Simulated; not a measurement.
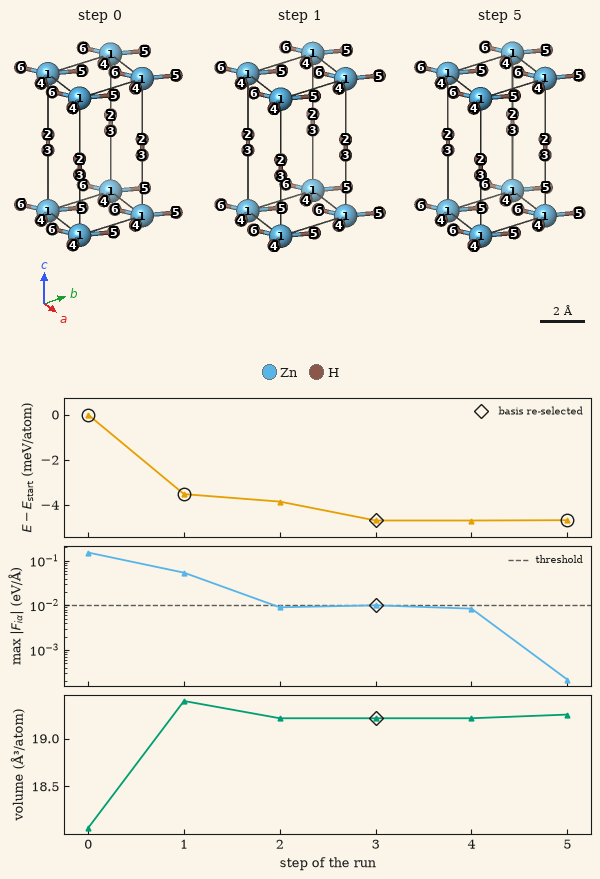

Frames of a relaxation of a crystal of ZnH5 (a generated structure, set up in P-6m2), marked on the history of the run. The picture is a ball-and-stick view of the cell of the calculation, seen slightly off an axis.

All numbers below come from an electronic-structure code, DFT PBE, scalar-relativistic, plane waves, PAW; settings changed.

The input:
```yaml
crystal:
  lattice:
    - [4.3855271515, 0.0, 0.0]
    - [-2.1927635758, 3.7979779222, 0.0]
    - [0.0, 0.0, 6.5082104998]
  atoms:
    - { symbol: Zn, position: [0.0, 0.0, 0.0] }
    - { symbol: H, position: [0.0, 0.0, 0.5577530948] }
    - { symbol: H, position: [0.0, 0.0, 0.4422469052] }
    - { symbol: H, position: [0.2166890544, 0.7833109456, 0.0] }
    - { symbol: H, position: [0.2166890544, 0.4333781089, 0.0] }
    - { symbol: H, position: [0.5666218911, 0.7833109456, 0.0] }
basis:
  ecutwfc: 420
kpoints:
  mp_grid: { grid: [12, 12, 6] }
hamiltonian:
  xc: pbe
scf:
  occupations: { method: methfessel_paxton, width: 2.0 }
  max_iter: 75
output:
  forces: true
  eigenvalues: true
  stress: true
relax:
  adjacent_minimum: "off"
  f_tol: 0.01
  max_steps: 80
  cell: { stress_tol: 0.05 }
```

Run as
```bash
dft run input.yaml --threads 1 --pin off --max-ram 2560MiB --backend cpu --events-out ev --progress --plain --runs-dir out
```

> What happens along the run?

The run was cut off at its time limit before the program reported convergence, but its last step already meets the force threshold: the largest component is 0.00022 eV/Å against 0.01 eV/Å. The pressure is within 0.01 GPa of its target. The input was poor on purpose: a smearing of electronvolts. The largest moves relative to the cell, 0.059 Å, are those of H4, H5 and H6. H4 goes along [−1 1 0]. Zn stays in place. Cell: a = b 4.386 → 4.523 Å (+3.1 %), c 6.508 → 6.520 Å (+0.2 %). Volume +6.5 %. Among the contacts that change: Zn1–H4 1.646 → 1.638 Å. The space group stays P-6m2 (No. 187). After 4 accepted moves (5 points after the start) the energy has fallen by 4.7 meV per atom. The largest force component goes from 0.15 to 0.00022 eV/Å. The pressure goes from 0.49 to 0.01 GPa. At 1 point the geometry stayed and the basis and grid were re-selected for the new cell (energy shift of 0.8 meV per atom at most each time). The run took 2.2 min on 1 thread of Intel(R) Xeon(R) Processor @ 2.70GHz, on a shared host, peak memory 0.54 GiB. Energy changes below include the shifts from bases selected anew. From step 0 to 1: H atoms move most (0.07 Å), volume +7.3 %, energy −3.5 meV per atom. From step 1 to 5: volume −0.7 %, energy −1.2 meV per atom.

```csv
step,"E − E(0), meV/atom","largest force component, eV/Å","pressure, GPa","volume, Å³/atom",note
0,0.00,0.1533,0.49,18.067,
1,-3.52,0.0542,-0.01,19.392,
2,-3.85,0.0091,0.01,19.211,
3,-4.69,0.0100,0.04,19.211,"same geometry, new basis"
4,-4.69,0.0085,0.01,19.211,
5,-4.67,0.0002,0.01,19.250,
```
